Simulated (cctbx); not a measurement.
# What bonding does to the structure factors of PdTe₂

PdTe₂, trigonal, space group P3̄m1 (No. 164), a = 4.097 Å and c = 5.225 Å. Static structure factors of the conventional cell, from a PBE density from GPAW (a 450 eV cutoff and 7 × 7 × 5 k-points), are set against those of free spherical atoms at the same places. The geometry is the one relaxed with PBE. The right panel gives the relative changes of the structure factors for X-rays and for electrons, without the weakest reflections.

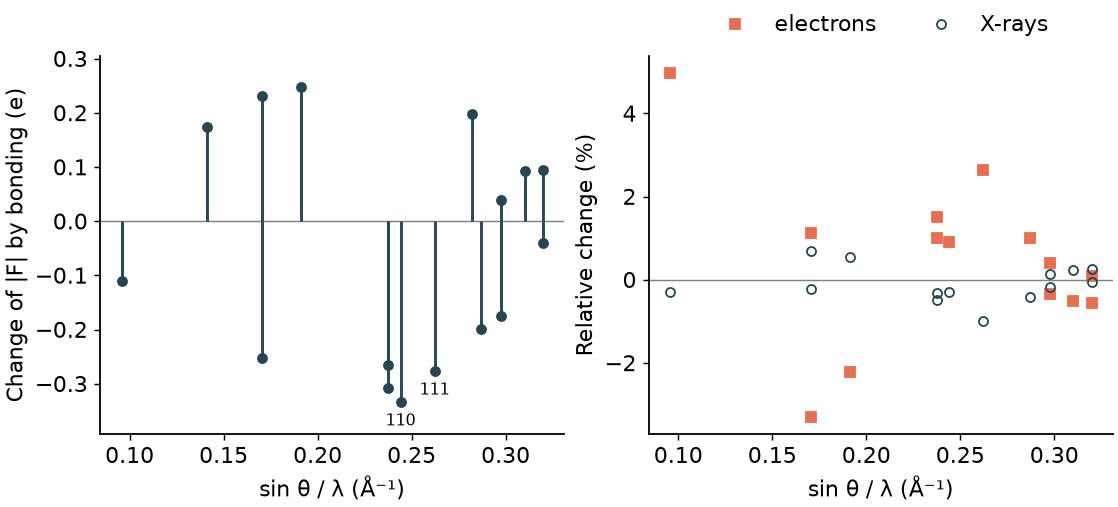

Among the reflections shown the largest change is on 110: |F| goes from 112.70 to 112.36 e, a change of −0.3 %. Electrons feel the nuclei and the electrons together, and at low angles the two nearly cancel, so the same change of density weighs more: for electrons the structure factor of 001 changes by 5.0 %, for X-rays by −0.3 %.

| reflection | d (Å) | free atoms (e) | crystal (e) | change (e) |
| --- | --- | --- | --- | --- |
| 001 | 5.225 | 36.64 | 36.53 | −0.110 |
| 100 | 3.548 | 4.69 | 4.86 | 0.174 |
| 101 | 2.935 | 33.21 | 33.44 | 0.232 |
| 1 0 −1 | 2.935 | 117.24 | 116.99 | −0.252 |
| 002 | 2.612 | 45.84 | 46.09 | 0.247 |
| 102 | 2.104 | 83.37 | 83.11 | −0.266 |
| 1 0 −2 | 2.104 | 64.64 | 64.34 | −0.307 |
| 110 | 2.048 | 112.70 | 112.36 | −0.334 |

Unless a measurement is named, the values are calculated.

Wall times in the study that this comes from, which may hold more runs than are used here (Te2Pd), all on 1 thread of Intel Xeon at 2.80GHz (Skylake/Cascade Lake), shared host:

| program | run | level | atoms | k-mesh | cutoff | wall time |
| --- | --- | --- | --- | --- | --- | --- |
| GPAW | SCF and density | PBE | 3 | 7×7×5 | 450 eV | 34 s |
| cctbx | structure factors | – | – | – | – | 0.41 s |

Each time is that of one step. Some steps read the files of earlier runs, which need not all be listed here.
